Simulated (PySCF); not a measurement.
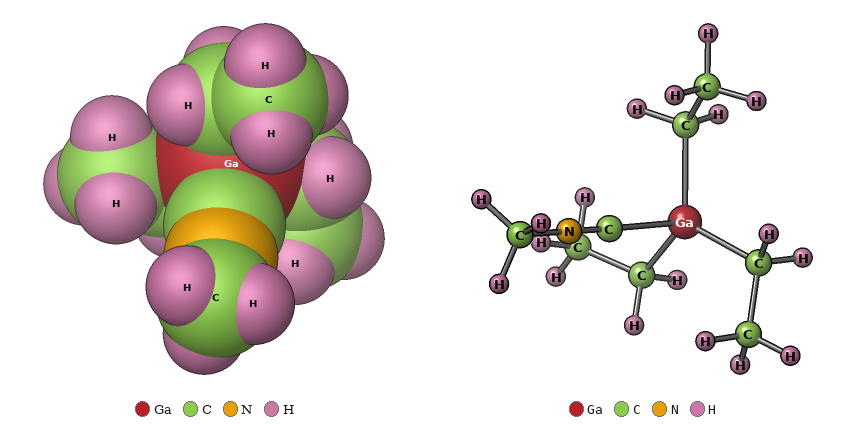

Both panels show the same species.

The geometry was computed by an optimisation with PBE0-D3(BJ)/def2-SVP. No frequency run is at hand to confirm it as a minimum.

Question: What is the molecular formula?

Answer: C₈H₁₈GaN, 28 atoms: 8 carbon, 18 hydrogen, 1 gallium and 1 nitrogen.

Question: Count the bonded pairs by element.

Answer: 18 C–H, 4 C–Ga, 3 C–C, 2 C–N. Sticks follow a distance rule.

The PBE0-D3(BJ)/def2-SVP geometry optimisation behind this (28 atoms in its input) took 3.2 min (wall time) on 2 threads of AMD EPYC 9R45, with a peak memory of 1.6 GiB. The host was shared with other jobs, which can slow a run.
